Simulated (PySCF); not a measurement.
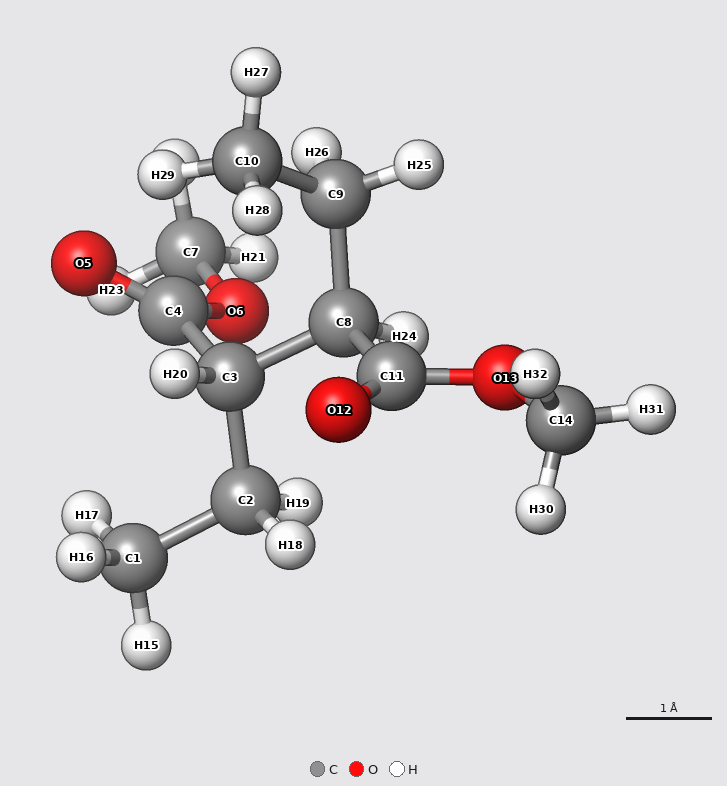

The input geometry (ball-and-stick view, seen at a tilt; atoms are numbered from 1 in the order of the input).

## NMR shielding calculation of C10H18O4

C10H18O4, computed with GIAO PBE0/6-31G* NMR shielding, non-relativistic, gas phase (PySCF 2.14.0).

The geometry comes from this level: GFN2-xTB. Figures and captions count atoms from 1; the log counts them from 0 in places.

Output:
```
coarse grid: 26368 points
cycle   1  E = -691.8533482702  dE =  2.093e+00  |g| = 1.223e+00  |ddm| = 5.137e+00
cycle   2  E = -691.2544370969  dE =  5.989e-01  |g| = 2.163e+00  |ddm| = 2.517e+00
cycle   3  E = -692.1215647241  dE = -8.671e-01  |g| = 3.775e-01  |ddm| = 1.846e+00
cycle   4  E = -692.1494763564  dE = -2.791e-02  |g| = 1.059e-01  |ddm| = 3.838e-01
cycle   5  E = -692.1512735300  dE = -1.797e-03  |g| = 3.466e-02  |ddm| = 8.870e-02
cycle   6  E = -692.1515440219  dE = -2.705e-04  |g| = 6.561e-03  |ddm| = 3.785e-02
cycle   7  E = -692.1515535205  dE = -9.499e-06  |g| = 1.706e-03  |ddm| = 7.501e-03
final grid: 253608 points
cycle   8  E = -692.0284706952  dE = -5.894e-05  |g| = 1.697e-02  |ddm| = 4.700e-02
cycle   9  E = -692.0284016709  dE =  6.902e-05  |g| = 2.542e-02  |ddm| = 3.325e-02
cycle  10  E = -692.0285310117  dE = -1.293e-04  |g| = 3.475e-03  |ddm| = 2.055e-02
cycle  11  E = -692.0285333277  dE = -2.316e-06  |g| = 6.902e-04  |ddm| = 2.764e-03
cycle  12  E = -692.0285334136  dE = -8.590e-08  |g| = 2.087e-04  |ddm| = 6.954e-04
cycle  13  E = -692.0285334225  dE = -8.864e-09  |g| = 4.013e-05  |ddm| = 1.954e-04
cycle  14  E = -692.0285334229  dE = -3.661e-10  |g| = 9.894e-06  |ddm| = 5.108e-05
```

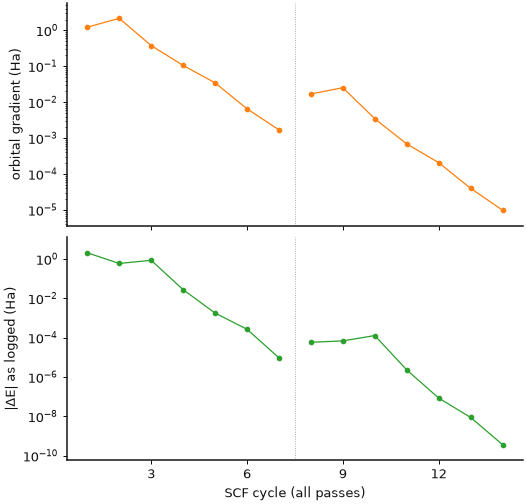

Convergence of the self-consistent field: orbital gradient and size of the energy change against the SCF cycle. The dotted line marks the change from a coarse to the final integration grid. The first 7 cycles use a coarse grid, the final grid takes over at cycle 8, and the field converges after 14 cycles in all.

```
converged SCF energy = -692.0285334229

GIAO shielding tensors (ppm)
atom      isotropic    diamagn.    paramagn.     s11        s22        s33       span
  0 C      181.840     247.696     -65.857    172.272    177.672    195.575     23.304
  1 C      168.356     248.466     -80.110    158.527    163.362    183.178     24.650
  2 C      147.667     250.108    -102.441    133.179    145.812    164.011     30.832
  3 C       31.497     253.972    -222.475    -58.261     57.757     94.995    153.256
  4 O      -78.269     400.549    -478.818   -357.603   -187.809    310.605    668.208
  5 O      177.475     401.319    -223.844      1.254    261.407    269.764    268.510
  6 C      145.558     241.571     -96.013    116.864    132.600    187.210     70.346
  7 C      147.900     250.749    -102.849    138.314    140.282    165.105     26.791
  8 C      170.561     246.190     -75.629    162.599    167.909    181.174     18.576
  9 C      187.543     250.161     -62.618    181.146    185.552    195.932     14.786
 10 C       31.146     254.033    -222.887    -54.422     56.249     91.612    146.034
 11 O      -49.627     403.124    -452.751   -317.069   -173.800    341.989    659.058
 12 O      166.806     398.127    -231.322     -2.629    239.431    263.616    266.244
 13 C      145.756     241.059     -95.303    117.641    132.177    187.451     69.809
 14 H       31.385      29.504       1.880     26.626     28.452     39.077     12.451
 15 H       31.362      30.610       0.752     27.081     29.751     37.253     10.172
 16 H       31.561      30.427       1.134     26.393     32.162     36.127      9.733
 17 H       30.823      33.746      -2.922     24.949     32.560     34.961     10.012
 18 H       30.672      33.842      -3.170     27.243     30.407     34.367      7.124
 19 H       29.231      36.532      -7.301     27.317     29.222     31.153      3.836
 20 H       28.844      28.676       0.168     24.957     27.182     34.394      9.437
 21 H       28.413      28.225       0.188     24.084     26.785     34.371     10.286
 22 H       28.573      27.404       1.169     24.099     26.612     35.007     10.908
 23 H       29.580      35.685      -6.104     26.629     30.196     31.916      5.287
 24 H       30.721      32.382      -1.661     25.740     29.891     36.533     10.793
 25 H       30.723      33.122      -2.399     26.724     30.230     35.214      8.491
 26 H       31.722      30.613       1.109     27.026     28.581     39.560     12.534
 27 H       31.323      32.222      -0.900     26.021     31.970     35.976      9.955
 28 H       30.945      32.548      -1.603     25.203     31.679     35.955     10.752
 29 H       28.587      27.497       1.091     24.284     26.847     34.631     10.347
 30 H       28.880      27.818       1.062     25.049     27.201     34.391      9.343
 31 H       28.449      27.091       1.358     24.224     26.776     34.347     10.123
```

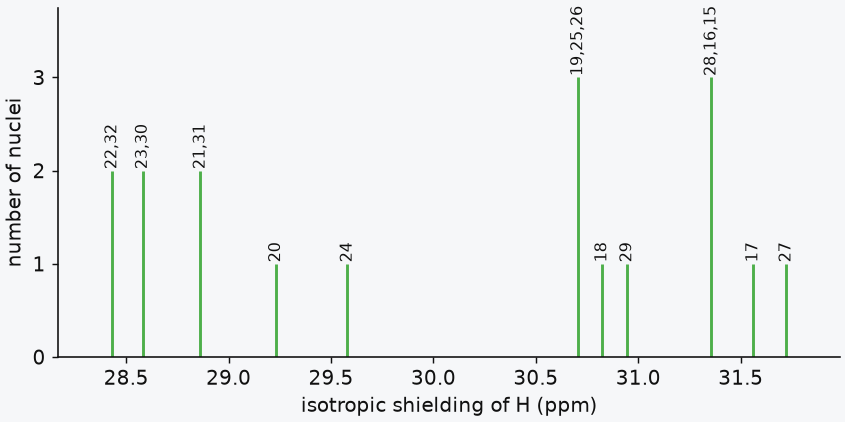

Isotropic shieldings of the hydrogen nuclei in this fixed geometry, labelled by atom number; shielding grows to the right, so chemical shift grows to the left. The least shielded is H22 (28.4 ppm), the most shielded H27 (31.7 ppm).

This output came from the following input.

Input file:
```
{"job": {"xc": "PBE0", "basis": "6-31G*", "kind": "nmr", "pop": false}, "charge": 0, "multiplicity": 1}
C      1.130959     2.789832    -1.092430
C      0.380819     1.471520    -1.239531
C      0.363406     0.676680     0.073532
C      1.779961     0.314077     0.474168
O      2.324166     0.656706     1.490173
O      2.372582    -0.449735    -0.453140
C      3.709543    -0.840884    -0.178720
C     -0.482450    -0.597647    -0.067922
C     -0.378488    -1.538416     1.150667
C     -0.686495    -0.857671     2.479334
C     -1.944865    -0.239410    -0.248774
O     -2.513997     0.691068     0.256585
O     -2.554154    -1.139524    -1.030414
C     -3.950837    -0.960335    -1.225118
H      1.124839     3.335851    -2.032934
H      0.663004     3.409036    -0.330965
H      2.164898     2.617005    -0.801964
H     -0.650394     1.674953    -1.534160
H      0.846042     0.864211    -2.018798
H     -0.061308     1.301158     0.863439
H      4.015818    -1.482126    -1.001280
H      3.760640    -1.380228     0.769480
H      4.356396     0.036593    -0.115724
H     -0.161406    -1.153046    -0.953855
H     -1.071692    -2.368677     0.992324
H      0.630001    -1.956221     1.182963
H     -0.764481    -1.603896     3.266751
H     -1.625630    -0.312810     2.426209
H      0.104051    -0.162738     2.748602
H     -4.141380    -0.027142    -1.758738
H     -4.288817    -1.810539    -1.811538
H     -4.465950    -0.926041    -0.263204
```

The first line tells a small driver script what to run in PySCF; the rest is the geometry in Å.

Launched with:
```bash
OMP_NUM_THREADS=1 python <driver script> task.json out
```

Summary:

```tsv
quantity	value
outcome	converged
total energy	−692.028533 hartree
HOMO	−7.46 eV
LUMO	0.47 eV
dipole moment	3.24 D
isotropic shielding, C	31.1 to 187.5 ppm
isotropic shielding, O	−78.3 to 177.5 ppm
isotropic shielding, H	28.4 to 31.7 ppm
hardware	1 CPU thread, shared host
wall time	72 s
peak memory	1.3 GiB
```

Hardware: one thread of Arm Neoverse V1. The machine was shared with other jobs.
